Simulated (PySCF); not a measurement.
## BNH₃: geometry relaxation (part 1 of 2)

System: BNH₃, multiplicity 2, SMILES B[NH].
Method: PBE/6-31G*, UKS (PySCF 2.14.0).

The geometry comes from this level: PBE0-D4/def2-TZVP symmetrised. Figures and captions count atoms from 1; the log counts them from 0 in places.

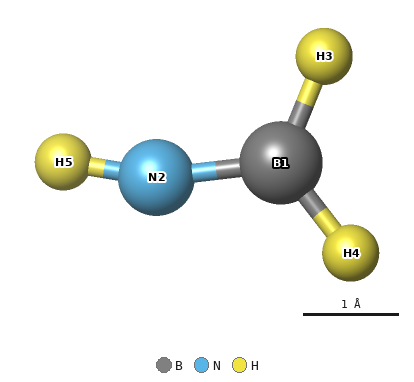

The structure as given in the input (ball-and-stick view, seen on its broad side; atoms are numbered from 1 in the order of the input).

## The input (run.py)
```python
from pyscf import gto, dft, symm
from pyscf.hessian import thermo
from pyscf.geomopt.geometric_solver import kernel as optimise

molecule = gto.Mole()
molecule.atom = '''
B     -0.852610    -1.026161    -0.091843
N      0.738539     0.911375     0.043840
H     -1.049142    -2.419456     1.711145
H     -2.087168    -1.409775    -1.963238
H      2.018262     2.170878     0.627954
'''
molecule.verbose = 3
molecule.spin = 1
molecule.unit = 'bohr'
molecule.basis = '6-31g*'
molecule.max_memory = 1860
molecule.build()

calc0 = dft.UKS(molecule, xc='pbe')
calc0.grids.level = 4
calc0.conv_tol = 1e-10
converged, mol_eq = optimise(calc0, maxsteps=80)
print('converged:', converged)
print(mol_eq.tostring())

calc0.reset(mol_eq)
molecule = mol_eq
calc0.kernel()
e_final = calc0.e_tot
print('E(%s) = %.9f' % ('PBE', e_final))
hess = calc0.Hessian().kernel()
modes = thermo.harmonic_analysis(molecule, hess)
thermo.dump_normal_mode(molecule, modes)
symm.geom.TOLERANCE = 1e-3  # for the symmetry number
th = thermo.thermo(calc0, modes['freq_au'], 298.15, 101325)
thermo.dump_thermo(molecule, th)
```

Run on 1 thread of Arm Neoverse V1, 112 GiB of memory available, shared host.

Launched with:
```bash
OMP_NUM_THREADS=1 python run.py
```

## Output
```
#|     Arguments passed to driver run_optimizer():      |#
customengine              <pyscf.geomopt.geometric_solver.PySCFEngine object>
maxiter                   80
----------------------------------------------------------
Custom engine selected.
Bonds will be generated from interatomic distances less than 1.20 times sum of covalent radii
15 internal coordinates being used (instead of 15 Cartesians)
Internal coordinate system (atoms numbered from 1):
Distance 1-2
Distance 1-3
Distance 1-4
Distance 2-5
Angle 2-1-4
Angle 3-1-4
LinearAngleX 1-2-5
LinearAngleY 1-2-5
Out-of-Plane 1-2-3-4
Translation-X 1-5
Translation-Y 1-5
Translation-Z 1-5
Rotation-A 1-5
Rotation-B 1-5
Rotation-C 1-5
<class 'geometric.internal.Distance'> : 4
<class 'geometric.internal.Angle'> : 2
<class 'geometric.internal.LinearAngle'> : 2
<class 'geometric.internal.OutOfPlane'> : 1
<class 'geometric.internal.TranslationX'> : 1
<class 'geometric.internal.TranslationY'> : 1
<class 'geometric.internal.TranslationZ'> : 1
<class 'geometric.internal.RotationA'> : 1
<class 'geometric.internal.RotationB'> : 1
<class 'geometric.internal.RotationC'> : 1
> ===== Optimization Info: ====
> Job type: Energy minimization
> Maximum number of optimization cycles: 80
> Initial / maximum trust radius (Angstrom): 0.100 / 0.300
> Convergence Criteria:
> Will converge when all 5 criteria are reached:
>  |Delta-E| < 1.00e-06
>  RMS-Grad  < 3.00e-04
>  Max-Grad  < 4.50e-04
>  RMS-Disp  < 1.20e-03
>  Max-Disp  < 1.80e-03
> === End Optimization Info ===

Geometry optimization cycle 1
Cartesian coordinates (Angstrom)
 Atom        New coordinates             dX        dY        dZ
   B  -0.451182  -0.543021  -0.048601    0.000000  0.000000  0.000000
   N   0.390818   0.482279   0.023199    0.000000  0.000000  0.000000
   H  -0.555182  -1.280321   0.905499    0.000000  0.000000  0.000000
   H  -1.104482  -0.746021  -1.038901    0.000000  0.000000  0.000000
   H   1.068018   1.148779   0.332299    0.000000  0.000000  0.000000

WARN: HOMO -0.255980372703812 >= LUMO -0.255980372703813

converged SCF energy = -81.2279238089612  <S^2> = 0.75542832  2S+1 = 2.005421
--------------- UKS_Scanner gradients ---------------
         x                y                z
0 B    -0.0006596141    -0.0010482529     0.0003188157
1 N     0.0020577791     0.0009522081     0.0026349088
2 H     0.0014312269     0.0044382832    -0.0041238476
3 H     0.0037499545     0.0021082620     0.0042045686
4 H    -0.0065793386    -0.0064518269    -0.0030305738
----------------------------------------------
cycle 1: E = -81.227923809  dE = -81.2279  norm(grad) = 0.0135187
Step    0 : Gradient = 6.046e-03/9.700e-03 (rms/max) Energy = -81.2279238090
Hessian Eigenvalues: 4.50000e-02 5.00000e-02 5.00000e-02 ... 2.44029e-01 4.78324e-01 5.98213e-01

Geometry optimization cycle 2
Cartesian coordinates (Angstrom)
 Atom        New coordinates             dX        dY        dZ
   B  -0.449261  -0.542281  -0.045685    0.001921  0.000740  0.002916
   N   0.395539   0.489175   0.021922    0.004721  0.006896 -0.001277
   H  -0.566690  -1.297746   0.909790   -0.011508 -0.017425  0.004291
   H  -1.111480  -0.751680  -1.044194   -0.006998 -0.005659 -0.005293
   H   1.079882   1.164296   0.331457    0.011864  0.015517 -0.000842
converged SCF energy = -81.2282428066719  <S^2> = 0.75559663  2S+1 = 2.0055888
--------------- UKS_Scanner gradients ---------------
         x                y                z
0 B    -0.0009065771    -0.0013414904     0.0003311955
1 N     0.0000583091     0.0002504255    -0.0002910127
2 H     0.0001273966     0.0001922955    -0.0000588779
3 H     0.0005015648     0.0006066022     0.0000387955
4 H     0.0002197114     0.0002911168    -0.0000160401
----------------------------------------------
cycle 2: E = -81.2282428067  dE = -0.000318998  norm(grad) = 0.00192171
Step    1 : Displace = 1.435e-02/2.135e-02 (rms/max) Trust = 1.000e-01 (=) Grad = 8.594e-04/1.653e-03 (rms/max) E (change) = -81.2282428067 (-3.190e-04) Quality = 1.004
Hessian Eigenvalues: 4.50003e-02 4.99999e-02 5.00000e-02 ... 2.41782e-01 4.90232e-01 6.15425e-01

Geometry optimization cycle 3
Cartesian coordinates (Angstrom)
 Atom        New coordinates             dX        dY        dZ
   B  -0.449123  -0.540744  -0.048305    0.000139  0.001537 -0.002620
   N   0.396025   0.489733   0.021904    0.000487  0.000557 -0.000017
   H  -0.564545  -1.294688   0.909441    0.002145  0.003057 -0.000349
   H  -1.114824  -0.755454  -1.044750   -0.003344 -0.003774 -0.000556
   H   1.080434   1.162977   0.334779    0.000552 -0.001320  0.003321
converged SCF energy = -81.2282511953729  <S^2> = 0.75559857  2S+1 = 2.0055908
--------------- UKS_Scanner gradients ---------------
         x                y                z
0 B    -0.0004370446    -0.0007688166     0.0002849435
1 N     0.0000988948     0.0000841777     0.0000673905
2 H     0.0001596836     0.0001860196     0.0000450256
3 H     0.0000575596     0.0002898794    -0.0003196970
4 H     0.0001209354     0.0002074733    -0.0000736752
----------------------------------------------
cycle 3: E = -81.2282511954  dE = -8.3887e-06  norm(grad) = 0.0010952
Step    2 : Displace = 3.540e-03/5.057e-03 (rms/max) Trust = 1.414e-01 (+) Grad = 4.898e-04/9.291e-04 (rms/max) E (change) = -81.2282511954 (-8.389e-06) Quality = 1.408
Hessian Eigenvalues: 4.50281e-02 4.99809e-02 5.00000e-02 ... 2.89032e-01 4.84645e-01 5.93528e-01

Geometry optimization cycle 4
Cartesian coordinates (Angstrom)
 Atom        New coordinates             dX        dY        dZ
   B  -0.448664  -0.538245  -0.050137    0.000459  0.002498 -0.001832
   N   0.396556   0.491303   0.020799    0.000530  0.001570 -0.001106
   H  -0.564179  -1.293392   0.907676    0.000366  0.001296 -0.001766
   H  -1.117044  -0.759627  -1.043307   -0.002220 -0.004173  0.001443
   H   1.081287   1.161923   0.337586    0.000853 -0.001053  0.002807
converged SCF energy = -81.2282560476276  <S^2> = 0.75559714  2S+1 = 2.0055893
--------------- UKS_Scanner gradients ---------------
         x                y                z
0 B    -0.0000252804     0.0000554108     0.0000377988
1 N     0.0001388419    -0.0000116369     0.0002624335
2 H     0.0000350323    -0.0000241311     0.0000480665
3 H    -0.0000885598    -0.0000327175    -0.0001918050
4 H    -0.0000601241     0.0000117292    -0.0001525294
----------------------------------------------
cycle 4: E = -81.2282560476  dE = -4.85225e-06  norm(grad) = 0.000412628
Step    3 : Displace = 3.250e-03/4.937e-03 (rms/max) Trust = 2.000e-01 (+) Grad = 1.845e-04/2.971e-04 (rms/max) E (change) = -81.2282560476 (-4.852e-06) Quality = 1.160
Hessian Eigenvalues: 4.31817e-02 4.99219e-02 5.00000e-02 ... 2.81420e-01 4.91185e-01 5.92585e-01

Geometry optimization cycle 5
Cartesian coordinates (Angstrom)
 Atom        New coordinates             dX        dY        dZ
   B  -0.447672  -0.538272  -0.051207    0.000991 -0.000027 -0.001070
   N   0.396721   0.491720   0.019672    0.000166  0.000417 -0.001127
   H  -0.564234  -1.292494   0.907275   -0.000055  0.000898 -0.000401
   H  -1.117989  -0.760448  -1.042399   -0.000946 -0.000821  0.000909
   H   1.081133   1.161565   0.338943   -0.000155 -0.000358  0.001357
converged SCF energy = -81.2282566946529  <S^2> = 0.75559342  2S+1 = 2.0055856
--------------- UKS_Scanner gradients ---------------
         x                y                z
0 B     0.0002057490     0.0001067731    -0.0001488523
1 N     0.0000097559    -0.0001130404     0.0002569695
2 H    -0.0000597403    -0.0000022261     0.0000199164
3 H    -0.0000961013    -0.0000263875     0.0000030021
4 H    -0.0000597378     0.0000335588    -0.0001269847
----------------------------------------------
cycle 5: E = -81.2282566947  dE = -6.47025e-07  norm(grad) = 0.000435348
Step    4 : Displace = 1.336e-03/1.553e-03 (rms/max) Trust = 2.828e-01 (+) Grad = 1.947e-04/2.809e-04 (rms/max) E (change) = -81.2282566947 (-6.470e-07) Quality = 1.049
Hessian Eigenvalues: 2.82445e-02 4.99983e-02 5.00000e-02 ... 2.79582e-01 4.85781e-01 6.08451e-01

Geometry optimization cycle 6
Cartesian coordinates (Angstrom)
 Atom        New coordinates             dX        dY        dZ
   B  -0.448333  -0.536992  -0.051791   -0.000660  0.001280 -0.000584
   N   0.396288   0.492716   0.017930   -0.000434  0.000996 -0.001742
   H  -0.563228  -1.291494   0.906673    0.001006  0.001000 -0.000602
   H  -1.118307  -0.762150  -1.041863   -0.000318 -0.001702  0.000536
   H   1.081543   1.160190   0.340721    0.000411 -0.001375  0.001779
converged SCF energy = -81.2282575291516  <S^2> = 0.75558711  2S+1 = 2.0055793
--------------- UKS_Scanner gradients ---------------
         x                y                z
0 B     0.0001117917     0.0003449235    -0.0001926619
1 N    -0.0000997186    -0.0002656756     0.0001935122
2 H    -0.0000481914    -0.0000413743    -0.0000749226
3 H     0.0000408635    -0.0000885662     0.0001745173
4 H    -0.0000046929     0.0000494280    -0.0000963598
----------------------------------------------
cycle 6: E = -81.2282575292  dE = -8.34499e-07  norm(grad) = 0.000589856
Step    5 : Displace = 1.866e-03/2.498e-03 (rms/max) Trust = 3.000e-01 (+) Grad = 2.638e-04/4.106e-04 (rms/max) E (change) = -81.2282575292 (-8.345e-07) Quality = 1.146
Hessian Eigenvalues: 2.00130e-02 4.99984e-02 5.00000e-02 ... 3.14082e-01 4.87359e-01 6.20829e-01

Geometry optimization cycle 7
Cartesian coordinates (Angstrom)
 Atom        New coordinates             dX        dY        dZ
   B  -0.448517  -0.536673  -0.052611   -0.000185  0.000320 -0.000820
   N   0.395836   0.493531   0.015736   -0.000451  0.000815 -0.002194
   H  -0.561938  -1.290049   0.906922    0.001290  0.001445  0.000250
   H  -1.118904  -0.763005  -1.041876   -0.000596 -0.000855 -0.000013
   H   1.081488   1.158719   0.342715   -0.000055 -0.001472  0.001993
converged SCF energy = -81.2282586571471  <S^2> = 0.75558129  2S+1 = 2.0055735
--------------- UKS_Scanner gradients ---------------
         x                y                z
0 B     0.0000505200     0.0002728483    -0.0001796813
1 N    -0.0000943796    -0.0002206036     0.0001302023
2 H    -0.0000419530    -0.0000336889    -0.0000821988
3 H     0.0000770808    -0.0000651909     0.0002014716
4 H     0.0000089528     0.0000454784    -0.0000656068
----------------------------------------------
cycle 7: E = -81.2282586571  dE = -1.128e-06  norm(grad) = 0.000500696
Step    6 : Displace = 1.863e-03/2.754e-03 (rms/max) Trust = 3.000e-01 (=) Grad = 2.239e-04/3.306e-04 (rms/max) E (change) = -81.2282586571 (-1.128e-06) Quality = 1.694
Hessian Eigenvalues: 9.69193e-03 4.99984e-02 5.00000e-02 ... 2.89655e-01 4.87964e-01 5.85496e-01

Geometry optimization cycle 8
Cartesian coordinates (Angstrom)
 Atom        New coordinates             dX        dY        dZ
   B  -0.448899  -0.536175  -0.054965   -0.000382  0.000498 -0.002353
   N   0.394619   0.495589   0.009779   -0.001218  0.002059 -0.005956
   H  -0.558036  -1.285773   0.908175    0.003901  0.004276  0.001253
   H  -1.120826  -0.764988  -1.042595   -0.001922 -0.001983 -0.000719
   H   1.081085   1.154599   0.348136   -0.000404 -0.004120  0.005421
converged SCF energy = -81.2282601570334  <S^2> = 0.75556676  2S+1 = 2.005559
--------------- UKS_Scanner gradients ---------------
         x                y                z
0 B    -0.0000334194    -0.0000029144    -0.0000251656
1 N    -0.0000116775    -0.0000054714    -0.0000227175
2 H    -0.0000045790    -0.0000012795    -0.0000197515
3 H     0.0000411738     0.0000058900     0.0000599703
4 H     0.0000091407     0.0000029192     0.0000120869
----------------------------------------------
cycle 8: E = -81.228260157  dE = -1.49989e-06  norm(grad) = 9.17515e-05
Step    7 : Displace = 5.202e-03/7.638e-03 (rms/max) Trust = 3.000e-01 (=) Grad = 4.103e-05/7.298e-05 (rms/max) E (change) = -81.2282601570 (-1.500e-06) Quality = 0.936
Hessian Eigenvalues: 1.07733e-02 4.99983e-02 5.00000e-02 ... 2.80554e-01 4.87722e-01 5.84866e-01

Geometry optimization cycle 9
Cartesian coordinates (Angstrom)
 Atom        New coordinates             dX        dY        dZ
   B  -0.448861  -0.536314  -0.054828    0.000038 -0.000140  0.000137
   N   0.394700   0.495385   0.010217    0.000082 -0.000204  0.000437
   H  -0.558236  -1.286021   0.908218   -0.000200 -0.000248  0.000043
   H  -1.120759  -0.764746  -1.042757    0.000067  0.000242 -0.000162
   H   1.081068   1.154938   0.347631   -0.000017  0.000339 -0.000505
converged SCF energy = -81.2282601874627  <S^2> = 0.7555683  2S+1 = 2.0055606
--------------- UKS_Scanner gradients ---------------
         x                y                z
0 B    -0.0000102499    -0.0000041274    -0.0000059756
1 N    -0.0000000294    -0.0000013750    -0.0000010950
2 H    -0.0000001590     0.0000001005    -0.0000030302
3 H     0.0000082980     0.0000019435     0.0000115937
4 H     0.0000027469     0.0000025805     0.0000029188
----------------------------------------------
cycle 9: E = -81.2282601875  dE = -3.04293e-08  norm(grad) = 1.99971e-05
```

The PySCF run behind this (5 atoms in its input) took 77 s of wall time on one thread of Arm Neoverse V1. The machine was shared, so the time is rough.
